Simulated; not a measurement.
BeAs₂C: Wannier-function calculation

- system: BeAs₂C (P-4m2, 4 atoms in the cell)
- method: maximally localised Wannier functions of r2SCAN bands, plane waves, PAW, no spin polarisation

The structure was built on a prototype by a generator; it need not be a known phase. The geometry comes from this level: r2SCAN. It belongs to a series of runs on one base structure; here: cation s and anion p, disentangled. Figures and captions count atoms from 1; the log counts them from 0 in places.

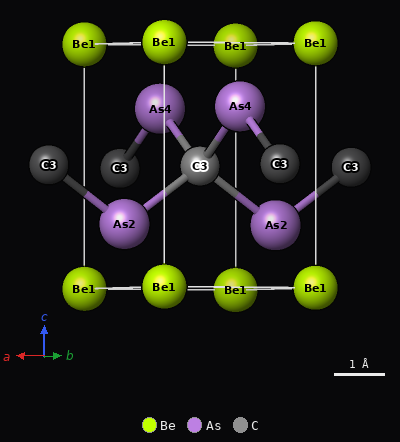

**Figure 1.** The structure as given in the input (ball-and-stick view of the cell of the calculation, seen at an oblique angle; neighbours outside the cell are drawn fainter; atoms are numbered from 1 in the order of the input). An atom can appear more than once, as a periodic image.

## The input
```yaml
crystal:
  lattice:
    - [3.4247098059, 0.0, 0.0]
    - [0.0, 3.4247098059, 0.0]
    - [0.0, 0.0, 4.8968630516]
  atoms:
    - { symbol: Be, position: [0.0, 0.0, 0.0] }
    - { symbol: As, position: [0.0, 0.5, 0.2605674636] }
    - { symbol: C, position: [0.5, 0.5, 0.5] }
    - { symbol: As, position: [0.5, 0.0, 0.7394325364] }
kpoints:
  mp_grid: { grid: [6, 6, 4] }
  band_path:
    path:
      - [[0.0, 0.0, 0.0], [0.0, 0.5, 0.0], [0.5, 0.5, 9.415943890557e-33], [0.0, 0.0, 0.0], [7.46228255993e-50, 0.0, 0.5], [7.46228255993e-50, 0.5, 0.5], [0.5, 0.5, 0.5], [7.46228255993e-50, 0.0, 0.5]]
      - [[0.0, 0.5, 0.0], [7.46228255993e-50, 0.5, 0.5]]
      - [[0.5, 0.5, 9.415943890557e-33], [0.5, 0.5, 0.5]]
    npoints: 10
hamiltonian:
  xc: r2scan
scf:
  occupations: { method: fermi_dirac, width: 0.02 }
  n_extra_bands: 10
output:
  forces: false
  stress: false
  eigenvalues: true
  wannier:
    kmesh: [6, 6, 4]
    projections:
      - { species: Be, l: s, shell: 2 }
      - { species: C, l: p, shell: 2 }
      - { species: As, l: p, shell: 4 }
    minimise: true
    write_hr: true
    conv_tol: 1.0e-08
    max_iter: 3000
    disentanglement: { window: [0.55, 22.55], frozen_window: [3.55, 11.35] }
```

## File wannier.win
```
! dft wannier90 interface
! projections by site (counted from 0) and shell: 0 2S, 2 2P, 1 4P, 3 4P
! states of the run's bands (counted from 1): 1-29
num_bands = 29
num_wann  = 10
num_iter  = 2000
conv_tol = 1e-8
conv_window = 5
dis_win_min = 0.55
dis_win_max = 22.55
dis_froz_min = 3.55
dis_froz_max = 11.35
dis_num_iter = 10000
guiding_centres = true
write_hr = true

begin unit_cell_cart
Ang
             3.4247098059                      0.0                      0.0
                      0.0             3.4247098059                      0.0
                      0.0                      0.0             4.8968630516
end unit_cell_cart

begin atoms_frac
Be                       0.0                      0.0                      0.0
As                       0.0                      0.5             0.2605674636
C                        0.5                      0.5                      0.5
As                       0.5                      0.0             0.7394325364
end atoms_frac

mp_grid = 6 6 4
```

Run on 4 threads of Arm Neoverse V2, 24 GiB of memory available, shared host.

Launch command:
```bash
dft run input.yaml --threads 4 --pin off --max-ram 3686MiB --backend cpu --events-out ev --progress --plain --runs-dir out
```

## The program's output
```
scf.n_extra_bands = 10 over 18 filled bands (N_el = 36.0): the run solves 28 bands
Engine: dft, aarch64-unknown-linux-gnu
Pseudopotentials: kind: paw
Pseudopotential: Be, paw, valence charge 2, recommended cutoff 500 eV (meta_gga), Be.paw
Pseudopotential: As, paw, valence charge 15, recommended cutoff 500 eV (meta_gga), As.paw
Pseudopotential: C, paw, valence charge 4, recommended cutoff 500 eV (meta_gga), C.paw
Functional definition: r2SCAN
  parameter k0 = 0.174
  parameter k1 = 0.065
  parameter a1 = 4.9479
  exchange = r2scan_x(k0 = k0, k1 = k1, a1 = a1)
  correlation = r2scan_c
Crystal: 4 atoms, lattice volume = 57.434 Å³
Basis set: ecut = 500 eV, 1465 PW (Γ), exchange–correlation on 100×100×144 points (64 copies of the dense FFT grid, shifted against one another)
Bands: 28, of which v1, the nominal top of the filled ones, is band 18 counted from 1 (17 counted from 0)
Symmetry: 8 space group operations
Space group: P-4m2 (ITA 115), of the structure as read, at distance tolerance 3.9e-5 Å
k-points: 30 of 144 (time reversal used)
Non-local potential: Be, projectors of the file, l = 0: 2, l = 1: 2, l = 2: 1
Non-local potential: As, projectors of the file, l = 0: 2, l = 1: 2, l = 2: 3, l = 3: 1
Non-local potential: C, projectors of the file, l = 0: 2, l = 1: 2, l = 2: 1
PAW form: soft (Blöchl's): semilocal exchange-correlation on the pseudo side does not see the compensation charge
PAW frozen core: Be, regenerated for the run's functional (the file was generated under x = pbe(κ = 0.804, μ = 0.2195149727645171), c = pbe(β = 0.06672455060314922))
PAW frozen core: As, regenerated for the run's functional (the file was generated under x = pbe(κ = 0.804, μ = 0.2195149727645171), c = pbe(β = 0.06672455060314922))
PAW frozen core: C, regenerated for the run's functional (the file was generated under x = pbe(κ = 0.804, μ = 0.2195149727645171), c = pbe(β = 0.06672455060314922))
PAW one-centre angular grid: Be, 302 points (default); XC on 255 of its mesh's 2635 points in the sphere
PAW one-centre angular grid: As, 590 points (default); XC on 160 Gauss nodes
PAW one-centre angular grid: C, 302 points (default); XC on 239 of its mesh's 2573 points in the sphere
Initial density: superposition of atomic densities (neutral atoms: chi_scale 0, normalization atom), corrected by the library's trained network
Initial wavefunctions: pseudopotential atomic-orbital guess
Functional: x = r2scan, c = r2scan; τ floored in thin density (d = 2e-4 eV/Å³)
SCF iter   1: F=—  HF=-10072.406062 eV  |F-HF|=—  |Δ(HF+E_count)|=         —  Δρ=1.15e-2  dr2=1.48e-1  dr2_τ=7.98e-2  ethr=1.77e-3  ⟨swp⟩=6.2  Hψ=4108  notcnv=0  defer=2
preconditioner: auto → none  [insulator: Δε(μ)=0.049 eV  Ē_g=14.126 eV  σ=0.020 eV  W_gap=0.51  n_scr=14 (ndim 8)  ℏωp=19.6 eV  f_vac=0.002  D(μ)=1.04/eV (n_scr^D=2)  ε∞_Penn≈2.9]
SCF iter   2: F=—  HF=-10072.449888 eV  |F-HF|=—  |Δ(HF+E_count)|=   4.38e-2  Δρ=9.62e-3  dr2=1.09e-1  dr2_τ=9.62e-3  ethr=4.11e-4  ⟨swp⟩=3.7  Hψ=1854  notcnv=0  defer=106
SCF iter   3: F=—  HF=-10072.426064 eV  |F-HF|=—  |Δ(HF+E_count)|=   2.38e-2  Δρ=2.36e-3  dr2=1.74e-3  dr2_τ=4.99e-5  ethr=3.02e-4  ⟨swp⟩=2.6  Hψ=1096  notcnv=0  defer=106
SCF iter   4: F=—  HF=-10072.426536 eV  |F-HF|=—  |Δ(HF+E_count)|=   4.73e-4  Δρ=6.50e-4  dr2=1.45e-4  dr2_τ=5.88e-6  ethr=4.84e-6  ⟨swp⟩=2.2  Hψ=1251  notcnv=0  defer=103
SCF iter   5: F=—  HF=-10072.426582 eV  |F-HF|=—  |Δ(HF+E_count)|=   4.57e-5  Δρ=1.03e-4  dr2=6.53e-6  dr2_τ=4.22e-7  ethr=4.03e-7  ⟨swp⟩=3.0  Hψ=1294  notcnv=0  defer=103
SCF iter   6: F=—  HF=-10072.426582 eV  |F-HF|=—  |Δ(HF+E_count)|=   6.41e-7  Δρ=3.74e-5  dr2=4.66e-7  dr2_τ=1.55e-8  ethr=1.81e-8  ⟨swp⟩=2.1  Hψ=966  notcnv=0  defer=103
SCF iter   7: F=-10072.426582 eV  HF=-10072.426582 eV  |F-HF|=6.56e-9  |Δ(HF+E_count)|=   3.38e-7  Δρ=8.84e-6  dr2=3.25e-8  dr2_τ=2.31e-9  ethr=2.78e-10  ⟨swp⟩=7.9  Hψ=3230  notcnv=0
SCF 1 converged in 7 iterations: F = -10072.426582 eV  dr2 = 3.25e-8
  greatest PAW one-centre occupation: 0.999 electrons in one spin orbital (limit 2), on the As atom at site 3 (counted from 0), in its partial waves of l = 2
```

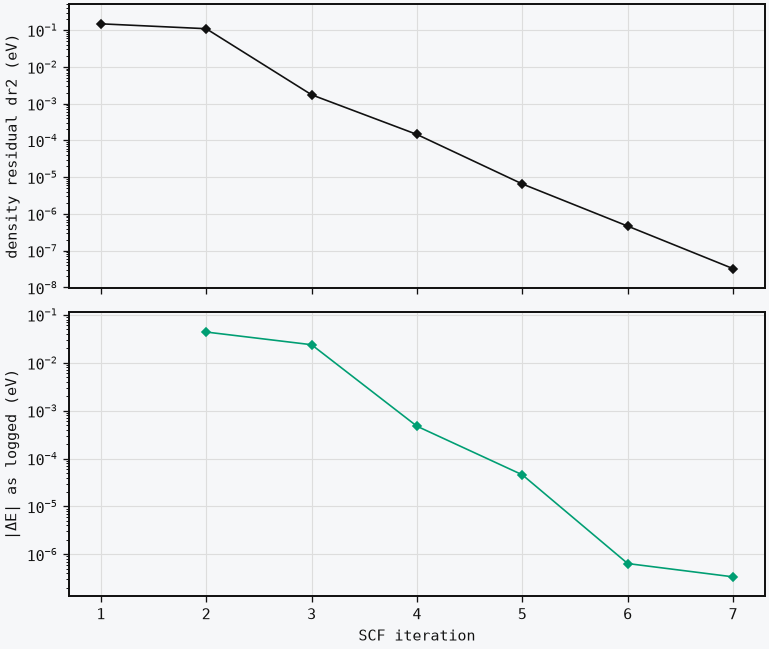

**Figure 2.** Convergence of the self-consistent field: density residual dr2 and size of the energy change against the SCF iteration. The residual falls at every step.

```
NSCF: frozen V_eff on 93 k-points
NSCF: frozen V_eff on 33 k-points
the Wannier pass solved 33 of the 144 points of its mesh, and has the states at the others by symmetry: states obtained by the crystal's operations at points that were solved too leave a residual of 2.83e-13 eV (read by the count's bands and the next), within 6.67e-6 eV
NSCF: frozen V_eff on 33 k-points
the Wannier pass solved 33 of the 144 points of its mesh, and has the states at the others by symmetry: states obtained by the crystal's operations at points that were solved too leave a residual of 4.06e-13 eV (read by the count's bands and the next), within 6.67e-6 eV
SCF converged after 7 iterations
Free energy (F): -10072.426582 eV
Harris-Foulkes:  -10072.426582 eV  (|F-HF|=6.56e-9)
Internal energy: -10072.425825 eV  (E = F + TS)
E sigma→0 (E₀):  -10072.426203 eV
Entropy (-TS):   -0.000757 eV (-0.189 meV/atom)
Fermi energy:    10.376132 eV
--- Per-component energies (eV) ---
  E_band       = -480.140946
  E_kinetic    = 313.212679
  E_local      = -3559.191685  (includes V_loc(G=0)·N_el)
  E_nonlocal   = -1307.493806
  E_hartree    = 1942.808106
  E_xc         = -213.868053
  E_vxc        = -255.212312  (∫ρ·V_xc dr)
  E_paw        = -3858.387824  (= ΣΔE_a)
  E_vpaw       = 429.881227  (= ΣTr[D̂ρ^β])
  E_aug_tail   = -0.000012  (compensation charges beyond the density's cutoff)
  E_vtau       = 13.046529  (kinetic-family band-sum trace: ∫τ·v_τ [+ j·A + Jᵃ·Aᵃ] dr)
  E_ewald      = -3386.553613
  E_core_change = -2.951616  (= ΣΔE_core)
  E_smearing   = -0.000757  (= −TS)
  E_closure    = -0.000000  (closes the sum)
  Σ components = -10072.426582   (vs F -10072.426582, Δ=0.00e0)
--- Band table (eV; the first three rows and the last of 30) ---
  k-point 0: bands = ["-26.6519", "-26.6507", "-26.6507", "-26.6506", "-26.5230", "-26.5175", "-26.4994", "-26.4994", "-26.4707", "-26.4690", "-6.4398", "-1.4921", "1.0274", "5.3280", "5.3280", "9.3265", "9.7131", "10.5456", "10.5456", "11.6325", "13.4986", "13.4986", "14.1091", "16.7640", "20.2094", "21.8291", "21.8291", "23.2752"]
  k-point 1: bands = ["-26.6518", "-26.6506", "-26.6506", "-26.6506", "-26.5223", "-26.5182", "-26.4996", "-26.4996", "-26.4711", "-26.4686", "-6.2595", "-2.4922", "2.4661", "5.5004", "5.5004", "7.9623", "9.6346", "9.6346", "10.2978", "11.6068", "14.1540", "14.7902", "14.7902", "17.3954", "20.6000", "20.8468", "20.8468", "21.3248"]
  k-point 2: bands = ["-26.6517", "-26.6506", "-26.6504", "-26.6504", "-26.5212", "-26.5193", "-26.4998", "-26.4998", "-26.4714", "-26.4683", "-6.0304", "-3.2202", "4.0267", "5.7116", "5.7116", "6.5300", "8.9435", "8.9435", "10.8182", "11.1275", "15.2231", "16.1065", "16.1065", "16.3729", "19.6416", "19.6416", "20.3213", "22.0411"]
  k-point 29: bands = ["-26.6602", "-26.6483", "-26.6402", "-26.6402", "-26.5257", "-26.5257", "-26.5029", "-26.4996", "-26.4579", "-26.4579", "-2.4694", "-1.3711", "-1.3711", "3.8336", "4.9390", "4.9390", "5.2845", "5.3445", "13.9972", "14.9726", "15.4882", "15.4882", "17.1007", "17.1007", "17.5448", "19.7104", "22.3909", "22.3909"]
Wannier search: line search 1 of at most 3000: gauge-dependent spread (as the search counts it) 5.7078601 Å², largest recent change 6.0e0 Å² and fall left 1.6e-1 Å² against conv_tol 1.0e-8 Å², 0 stops escaped
WARN: [file] by an estimate from the overlaps, the levels of the selected subspace lie 0.035 eV from the frozen bands on average, midway between mesh points. Up to 0.02 eV counts as a good interpolation. More projections, another frozen window or a finer output.wannier.kmesh can bring them closer
```

## File wannier.spreads.toml
```
omega_i_ang2 = 22.64278945137537
omega_d_ang2 = 0.3428648864869648
omega_od_ang2 = 4.3506544746196125
omega_total_ang2 = 27.33630881248195
least_projectability = -1.6477728240355898e-16
b_vectors_match_mmn = true
n_iter = 32
converged = true
rejected_fitted_steps = 0
dis_converged = true
dis_n_iter = 70
dis_n_moved = 1
dis_level_miss = 0.0352785140740705

[[wannier]]
r = [1.712345652272969, 1.7123550137139956, 2.3887767382717326]
spread = 1.8881462349684472

[[wannier]]
r = [1.7123588633973574, 1.638828147318542, 2.481011854364456]
spread = 1.9496493886337571

[[wannier]]
r = [1.7123591010127577, 1.7858813240933245, 2.4810101048668085]
spread = 1.949652885653256

[[wannier]]
r = [0.000000014353633504900264, 1.7123531767615054, 0.9125750320605279]
spread = 2.321598836985179

[[wannier]]
r = [1.7123528517057705, 0.000000028784467161690117, 3.9854697467326394]
spread = 2.32232504399904

[[wannier]]
r = [1.712354985970233, 0.000000054864567703911166, 3.856283651941755]
spread = 2.5862274416866775

[[wannier]]
r = [0.0000011896725528403664, 1.7123549588307116, 1.0391193654266684]
spread = 2.5867745247081473

[[wannier]]
r = [1.7123565444921838, -0.00000004482624571664285, 3.5806552823647544]
spread = 2.6116635629464895

[[wannier]]
r = [-0.0000005396901625085314, 1.7123564464546408, 1.319079531091553]
spread = 2.61429837342901

[[wannier]]
r = [0.00000009187645510701849, 0.00000005256880283701747, 2.4400848867753813]
spread = 6.505972519472187

[[curvature_check]]
after_line_search = 12
omega_tilde_before_ang2 = 4.697461394610426
krylov_steps = 27
lowest_ritz_value_ang2 = -0.015344894556635059
residual_ang2 = 7.722717195529157e-12
settled = true
first_negative_step = 7
curvature_along_ang2 = -0.015344894556635052
angle_rad = 0.5117500627496663
omega_tilde_after_ang2 = 4.695306425432597
outcome = "escaped"

[[curvature_check]]
after_line_search = 32
omega_tilde_before_ang2 = 4.693519361106578
krylov_steps = 38
lowest_ritz_value_ang2 = 0.01619835061440626
residual_ang2 = 1.732810215364454e-10
settled = true
outcome = "no-negative-curvature"
```

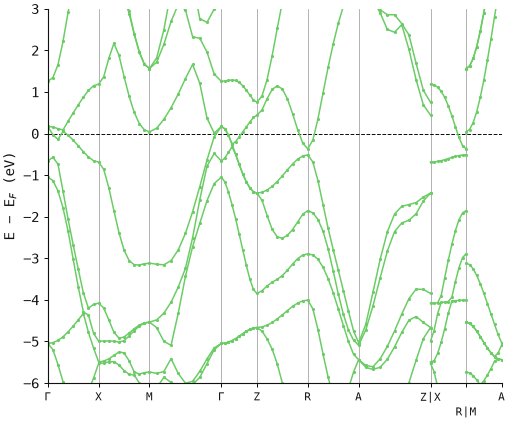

**Figure 3.** Band structure along Γ–X–M–Γ–Z–R–A–Z|X–R|M–A, with energies from the Fermi level. Bands cross the Fermi level: a metal at this level of theory.

## Key numbers

```json
{"quantity": "outcome", "value": "converged"}
{"quantity": "space group (tolerance 0.01 Å)", "value": "P-4m2 (115)"}
{"quantity": "electrons treated", "value": "36"}
{"quantity": "free energy", "value": "−10072.4266 eV"}
{"quantity": "total spread of the Wannier functions", "value": "27.336 Å²"}
{"quantity": "Fermi energy", "value": "10.376 eV"}
{"quantity": "band gap", "value": "none (metallic)"}
{"quantity": "wall time", "value": "10 s (CPU time 38 s)"}
{"quantity": "peak memory", "value": "0.48 GiB"}
```
